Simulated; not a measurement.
H₁₅NO₆: several calculations on one system

**1. Relaxation**

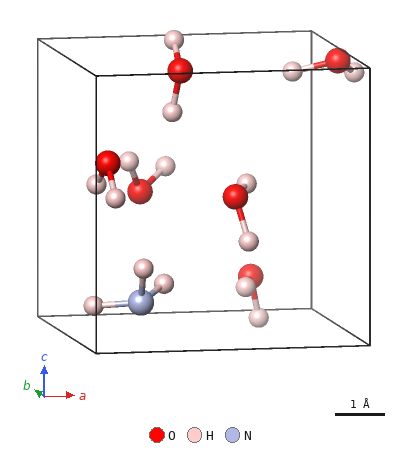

This is the input geometry for a relaxation of an amorphous cell of composition H₁₅NO₆. The picture is a ball-and-stick view of the cell of the calculation, seen slightly off an axis.

The cell holds 6 H2O + 1 NH3. The run prepares the start of a later molecular dynamics calculation, from a guessed geometry.

All numbers below come from DFT PBE-D3(BJ), scalar-relativistic, plane waves, PAW.

The input:
```yaml
crystal:
  lattice:
    - [5.819632, 0.0, 0.0]
    - [0.0, 5.819632, 0.0]
    - [0.0, 0.0, 5.819632]
  atoms:
    - { symbol: O, position: [1.007757, 0.5853683, 0.9483272] }
    - { symbol: H, position: [1.0948655, 0.7130954, 0.8867071] }
    - { symbol: H, position: [0.8501454, 0.6212987, 0.9087451] }
    - { symbol: O, position: [0.0641774, 0.0997681, 0.6706202] }
    - { symbol: H, position: [0.0520259, 0.236277, 0.5761914] }
    - { symbol: H, position: [0.065711, -0.0252064, 0.5607195] }
    - { symbol: O, position: [0.7580452, 0.906773, 0.1347207] }
    - { symbol: H, position: [0.7969975, 0.9517464, -0.0207118] }
    - { symbol: H, position: [0.7062572, 0.7493577, 0.119307] }
    - { symbol: O, position: [0.558032, 0.2302517, 0.5178429] }
    - { symbol: H, position: [0.6305149, 0.377862, 0.5434666] }
    - { symbol: H, position: [0.5983812, 0.1922851, 0.3609046] }
    - { symbol: O, position: [0.3664884, 0.2777656, 0.9712633] }
    - { symbol: H, position: [0.3733489, 0.4161457, 1.0634752] }
    - { symbol: H, position: [0.3497371, 0.3339633, 0.8155059] }
    - { symbol: O, position: [0.2998061, 0.6525248, 0.4878824] }
    - { symbol: H, position: [0.4131279, 0.7483964, 0.563155] }
    - { symbol: H, position: [0.2390069, 0.5580741, 0.6106898] }
    - { symbol: "N", position: [0.1668437, 0.0143103, 0.1772065] }
    - { symbol: H, position: [0.010707, 0.0906979, 0.1595268] }
    - { symbol: H, position: [0.1535761, -0.0935347, 0.3140266] }
    - { symbol: H, position: [0.2781374, 0.1403751, 0.2246162] }
basis:
  ecutwfc: 420.0
kpoints:
  mp_grid: { grid: [1, 1, 1] }
hamiltonian:
  xc: pbe
  dispersion: d3bj
scf:
  occupations: { method: fermi_dirac, width: 0.02 }
  lower_state_search: "off"
relax:
  f_tol: 0.3
  max_steps: 15
  adjacent_minimum: "off"
```

Run as
```bash
dft run input.yaml --threads 1 --pin off --max-ram 3072MiB --backend cpu --events-out ev --progress --plain --runs-dir out
```

Where does the relaxation end?

Answer. The atom that moves furthest is H5 (1.50 Å roughly along [−3 −1 1]). Largest moves by element: H 1.50 Å, O 1.16 Å, N 0.39 Å. The cell doesn't change. Near-neighbour distances that change, for instance: O1–H2 0.969 → 1.098 Å, O4–H5 0.969 → 1.006 Å, O10–H12 0.969 → 0.997 Å, O7–H8 0.969 → 0.986 Å. Among the angles between lasting bonds that change: H2–O1–H3 104.0° → 112.5°, H8–O7–H9 104.0° → 111.3°, H20–N19–H21 106.3° → 109.8°. After 13 accepted moves (15 points after the start) the energy has fallen by 205 meV per atom. Largest force component: 1.7 eV/Å at the start, 0.22 eV/Å at the end. 2 steps only repeated the SCF at the same geometry. The forces were under the threshold at step 11 (counted from 0), but the run went on from there.

The structure at the end:

```xyz
22
Lattice="5.8196 0.0000 0.0000 0.0000 5.8196 0.0000 0.0000 0.0000 5.8196" Properties=species:S:1:pos:R:3 pbc="T T T"
O     0.6717    3.8211    5.1251
H     0.6349    4.5722    0.1056
H     5.7552    3.1855    5.1764
O     5.2393    0.9339    4.4670
H     4.7074    0.9589    3.6136
H     0.2032    0.3901    4.2688
O     3.6437    5.1642    0.2797
H     4.3047    5.5020    5.4498
H     3.5457    4.1856    0.2143
O     3.5772    0.9478    2.4499
H     3.2381    1.8120    2.1392
H     3.5738    0.3644    1.6416
O     2.7858    2.4550    0.1812
H     1.9485    2.9061    5.6817
H     3.0918    1.9350    5.2370
O     2.3317    3.8643    3.0365
H     2.9507    4.5677    3.2982
H     1.6947    3.8191    3.8003
N     0.7841    5.5822    1.1641
H     5.7200    0.1272    1.5124
H     1.2708    5.0737    1.9146
H     1.3750    0.5536    0.8972
```

The end point in the same view:

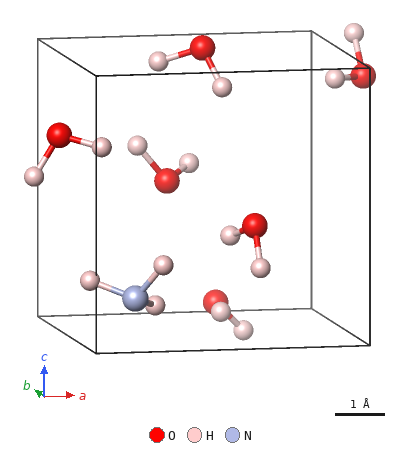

Limits of the set-up: the periodic images lie only 5.8 Å apart, so the values are limited by the cell's size.

**2. Dynamics**

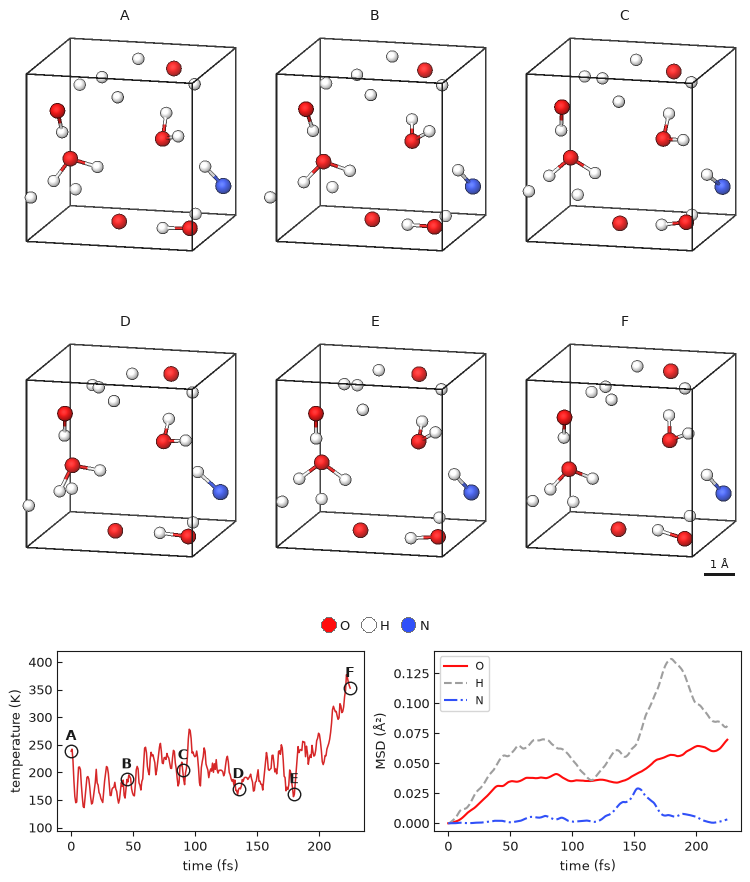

First-principles dynamics of a periodic cell with 6 H2O + 1 NH3 at 1.054 g/cm³, 225 fs long. Frames (A at 0 fs, B at 45 fs, C at 90 fs, D at 135 fs, E at 180 fs, F at 225 fs) and the history of the run. A ball-and-stick model of the simulation cell, seen slightly off an axis.

These are results of DFT PBE-D3(BJ), scalar-relativistic, plane waves, PAW, not measurements. Set-up: plane-wave cutoff 420 eV; k-point mesh 1 × 1 × 1; Fermi-Dirac smearing 0.02 eV; Langevin thermostat (NVT); set temperature 250 K; time step 0.75 fs; H given the mass 2.014 u; friction 0.02 per fs.

The input:
```yaml
crystal:
  lattice:
    - [5.819632, 0.0, 0.0]
    - [0.0, 5.819632, 0.0]
    - [0.0, 0.0, 5.819632]
  atoms:
    - { symbol: O, position: [1.11542723, 0.65658871, 0.88065745] }
    - { symbol: H, position: [1.10909114, 0.78565595, 1.01814263] }
    - { symbol: H, position: [0.98892762, 0.5473763, 0.88947517] }
    - { symbol: O, position: [-0.09972795, 0.16047562, 0.76757447] }
    - { symbol: H, position: [-0.19112276, 0.16477772, 0.62092787] }
    - { symbol: H, position: [0.03492381, 0.06703157, 0.7335246] }
    - { symbol: O, position: [0.62611261, 0.88737009, 0.04805412] }
    - { symbol: H, position: [0.73969051, 0.94541421, -0.06354218] }
    - { symbol: H, position: [0.60926399, 0.71922002, 0.03681591] }
    - { symbol: O, position: [0.61468479, 0.16286194, 0.42097373] }
    - { symbol: H, position: [0.55641045, 0.31135401, 0.36758624] }
    - { symbol: H, position: [0.61409808, 0.06261661, 0.28207491] }
    - { symbol: O, position: [0.47869105, 0.42184752, 1.03113733] }
    - { symbol: H, position: [0.3348077, 0.49935918, 0.97629709] }
    - { symbol: H, position: [0.53127692, 0.33249897, 0.89988372] }
    - { symbol: O, position: [0.40066881, 0.66401498, 0.52177182] }
    - { symbol: H, position: [0.50701759, 0.78488146, 0.56673917] }
    - { symbol: H, position: [0.29121251, 0.6562375, 0.65301845] }
    - { symbol: "N", position: [0.13473083, -0.04079799, 0.20003636] }
    - { symbol: H, position: [-0.01712111, 0.02186031, 0.25988719] }
    - { symbol: H, position: [0.21836068, -0.12817543, 0.32898771] }
    - { symbol: H, position: [0.23626518, 0.09512624, 0.15416445] }
basis:
  ecutwfc: 420.0
kpoints:
  mp_grid: { grid: [1, 1, 1] }
hamiltonian:
  xc: pbe
  dispersion: d3bj
scf:
  occupations: { method: fermi_dirac, width: 0.02 }
  lower_state_search: "off"
md:
  timestep: 0.75
  n_steps: 300
  ensemble: nvt_langevin
  temperature: 250.0
  initial_velocities: maxwell_boltzmann
  seed: 839172
  friction: 0.02
  masses: [{ species: H, mass: 2.014 }]
```

Command:
```bash
dft run input.yaml --threads 1 --pin off --max-ram 3072MiB --backend cpu --events-out ev --progress --plain --runs-dir out
```

Question: Describe the run.

Answer: Over the second half the temperature averages 226 K (spread ±49 K). The potential energy still changes at the end, so equilibrium isn't shown. The potential energy in the second half lies on average 22.7 meV per atom above the first frame. Root-mean-square distances from the starting positions over the second half, with the common drift of all atoms taken out: H 0.29 Å, O 0.22 Å, N 0.10 Å. The heavy atoms stay within a fraction of a molecule's size of their starting places; so short a run doesn't tell a liquid from a solid.

Limits of the set-up: masses were changed (H 2.014 u), which shifts the vibrations; the periodic images lie only 5.8 Å apart, so the values are limited by the cell's size.

The run took 4.4 min on 1 thread of Arm Neoverse V1 (shared host), peak memory 0.33 GiB.

**3. Dynamics**

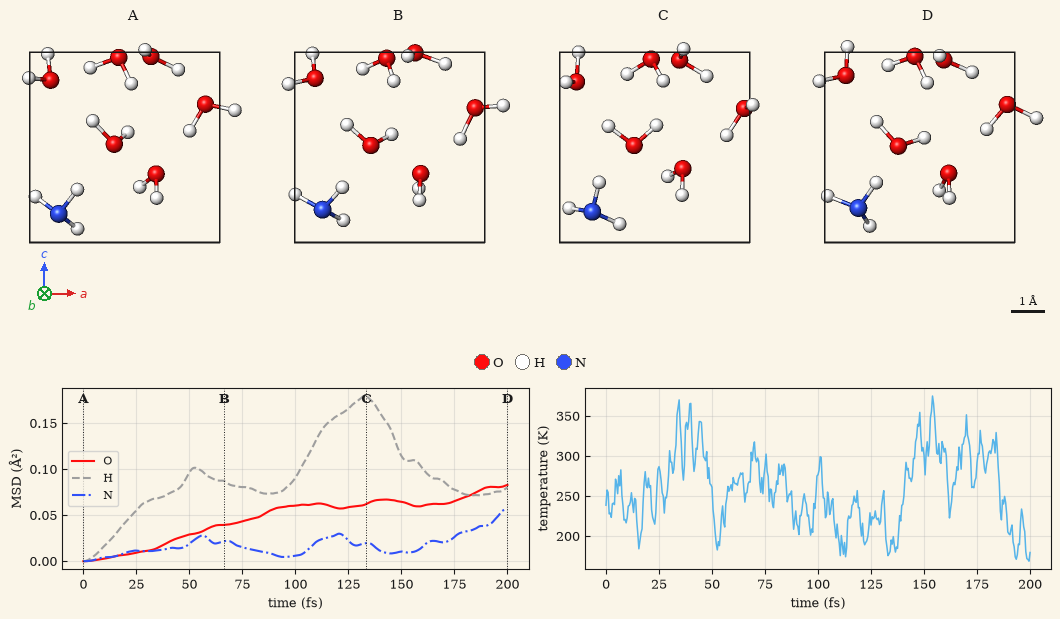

First-principles dynamics of a periodic cell with 6 H2O + 1 NH3 at 1.054 g/cm³, 200 fs long. It starts from the last geometry of an earlier run, with fresh velocities. Frames (A at 0 fs, B at 66 fs, C at 134 fs, D at 200 fs) and the history of the run. A ball-and-stick model of the simulation cell, seen along the b axis.

Theory: DFT PBE-D3(BJ), scalar-relativistic, plane waves, PAW. Run with plane-wave cutoff 420 eV; k-point mesh 1 × 1 × 1; Fermi-Dirac smearing 0.02 eV; Langevin thermostat (NVT); set temperature 250 K; time step 0.5 fs; H given the mass 2.014 u; friction 0.05 per fs.

Input
```yaml
crystal:
  lattice:
    - [5.819632, 0.0, 0.0]
    - [0.0, 5.819632, 0.0]
    - [0.0, 0.0, 5.819632]
  atoms:
    - { symbol: O, position: [1.11086386, 0.62147965, 0.85320737] }
    - { symbol: H, position: [1.09570996, 0.73206534, 0.99190538] }
    - { symbol: H, position: [0.99589793, 0.49647106, 0.86492431] }
    - { symbol: O, position: [-0.07556445, 0.19395541, 0.72712888] }
    - { symbol: H, position: [-0.15835379, 0.16811201, 0.58732007] }
    - { symbol: H, position: [0.0792272, 0.1343904, 0.69523223] }
    - { symbol: O, position: [0.63761466, 0.84350602, -0.02249093] }
    - { symbol: H, position: [0.78188691, 0.88291692, -0.09121388] }
    - { symbol: H, position: [0.60696812, 0.67444063, 0.01267695] }
    - { symbol: O, position: [0.66526793, 0.15324658, 0.36043904] }
    - { symbol: H, position: [0.57899567, 0.27287485, 0.29227844] }
    - { symbol: H, position: [0.66795427, 0.04089809, 0.23399629] }
    - { symbol: O, position: [0.46887888, 0.39967191, 0.97281825] }
    - { symbol: H, position: [0.31910251, 0.473404, 0.91894701] }
    - { symbol: H, position: [0.53494827, 0.33902425, 0.83529281] }
    - { symbol: O, position: [0.44526934, 0.70228541, 0.51674722] }
    - { symbol: H, position: [0.51574571, 0.83313099, 0.5796507] }
    - { symbol: H, position: [0.33192106, 0.66837429, 0.63941113] }
    - { symbol: "N", position: [0.15326333, -0.05007054, 0.15044456] }
    - { symbol: H, position: [0.03073613, 0.03004336, 0.24157425] }
    - { symbol: H, position: [0.2514214, -0.12447601, 0.27842916] }
    - { symbol: H, position: [0.25216959, 0.06961023, 0.07219358] }
basis:
  ecutwfc: 420.0
kpoints:
  mp_grid: { grid: [1, 1, 1] }
hamiltonian:
  xc: pbe
  dispersion: d3bj
scf:
  occupations: { method: fermi_dirac, width: 0.02 }
  lower_state_search: "off"
md:
  timestep: 0.5
  n_steps: 400
  ensemble: nvt_langevin
  temperature: 250.0
  initial_velocities: maxwell_boltzmann
  seed: 639004
  friction: 0.05
  masses: [{ species: H, mass: 2.014 }]
```

Run as
```bash
dft run input.yaml --threads 1 --pin off --max-ram 3072MiB --backend cpu --events-out ev --progress --plain --runs-dir out
```

Describe the run.

Answer. The mean temperature in the second half is 254 K (standard deviation 51 K). The potential energy still changes at the end, so equilibrium isn't shown. The potential energy in the second half lies on average 7.3 meV per atom above the first frame. In the second half of the run the atoms are, in the root-mean-square, this far from where they began (common drift taken out): H 0.34 Å, O 0.26 Å, N 0.15 Å. The heavy atoms stay within a fraction of a molecule's size of their starting places; so short a run doesn't tell a liquid from a solid.

Limits of the set-up: masses were changed (H 2.014 u), which shifts the vibrations; the periodic images lie only 5.8 Å apart, so the values are limited by the cell's size.

The run took 6 min on 1 thread of Arm Neoverse V1, with other jobs on the host, peak memory 0.31 GiB.
